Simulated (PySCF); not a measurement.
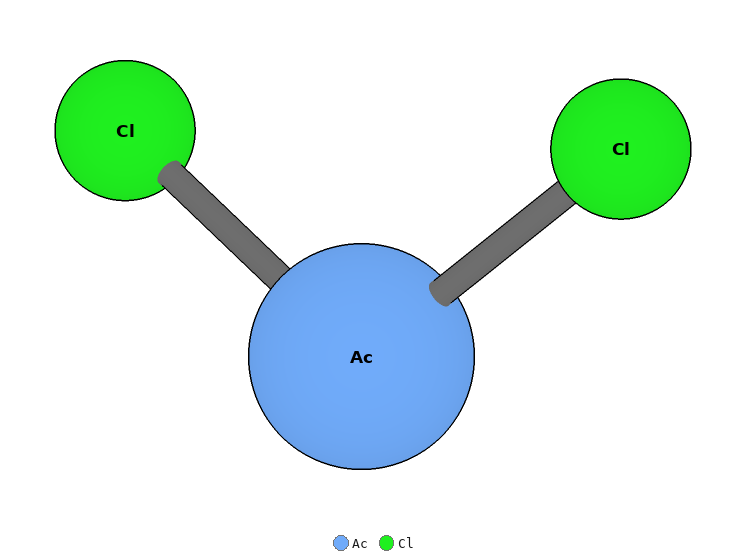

Ball-and-stick drawing of a structure. Every bond is drawn as one stick, whatever its order.

State: charge +1, singlet. Computed geometry: PBE0/RSC97/def2-SVP with core potentials optimisation.

Identify the structure.

Formula AcCl₂⁺. The point group is C2v. Coordination: 1 Ac bent.

More results for the same structure follow; atom numbers are the same in all pictures, views and colours differ.

**Geometry**

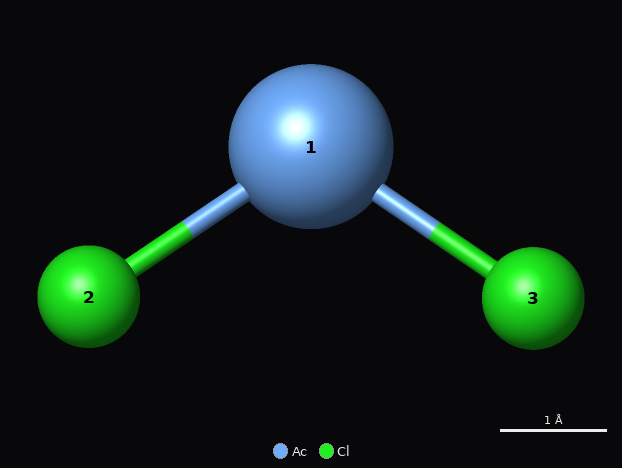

The atoms are numbered.

Give these bond angles: Cl2–Ac1–Cl3.

```json
{"angle": "Cl2–Ac1–Cl3", "degrees": "109.3"}
```

**Electronic properties**

Properties computed with RKS-based PBE0, Ac Stuttgart RSC 1997 with ECP60, Cl def2-SVP; scalar-relativistic core potentials; density fitting (PySCF 2.14.0).

What is the HOMO–LUMO gap?

5.87 eV.

Give the ideal-gas entropy at 298 K (rigid rotor, harmonic) at this level.

319.0 J/(mol K).

What is the mean static polarisability?

53.6 bohr³.

Give the harmonic zero-point energy at this level.

4.7 kJ/mol.

**Thermal motion**

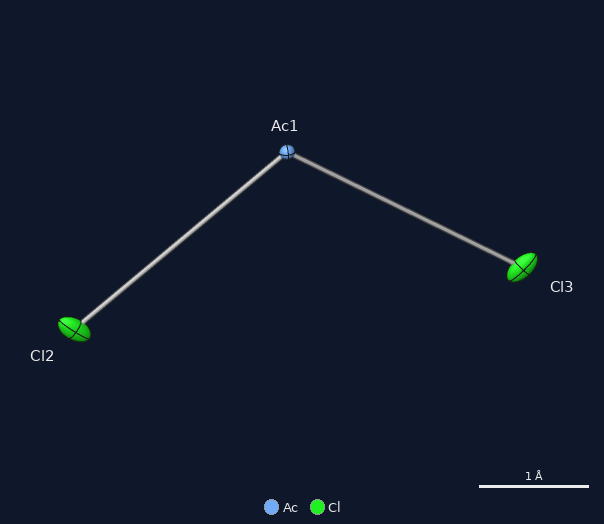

Displacement ellipsoids at the 50 % level, enlarged 2 times, from the internal vibrations of the free molecule (harmonic, no overall translation or rotation; no half-axis is drawn under 0.075 Å). Vibrations computed with RKS-based PBE0, Ac Stuttgart RSC 1997 with ECP60, Cl def2-SVP; scalar-relativistic core potentials; density fitting (PySCF 2.14.0). Temperature: 0 K (zero-point motion alone).

Which atom has the largest mean-square displacement?

Cl2, Cl3, with U_eq = 0.0015 Å².

List U_eq and the three principal root-mean-square amplitudes for each kind of atom.

```tsv
atom	U_eq (Å²)	rms amplitudes (Å)
Ac1	0.00007	0.000, 0.006, 0.013
Cl2, Cl3	0.0015	0.000, 0.033, 0.058
```

**Charges**

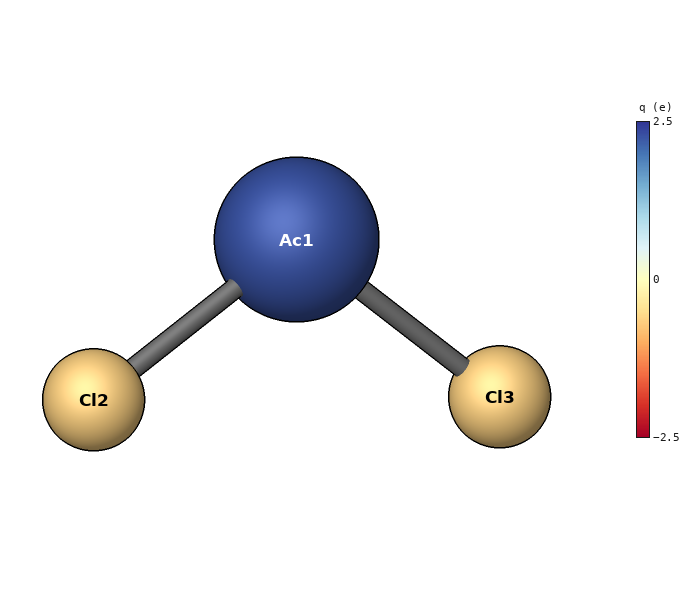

Atoms are coloured by their atomic polar tensor charges. Level of theory: RKS-based PBE0, Ac Stuttgart RSC 1997 with ECP60, Cl def2-SVP; scalar-relativistic core potentials; density fitting (PySCF 2.14.0).

List the atomic polar tensor charges.

| atom | value (e) |
| --- | --- |
| Ac1 | 2.26 |
| Cl2 | −0.63 |
| Cl3 | −0.63 |

The search tried a few shapes and spins; others may lie lower.

The PySCF run behind this (3 atoms in its input) took 36 s on 4 threads (processor not recorded).
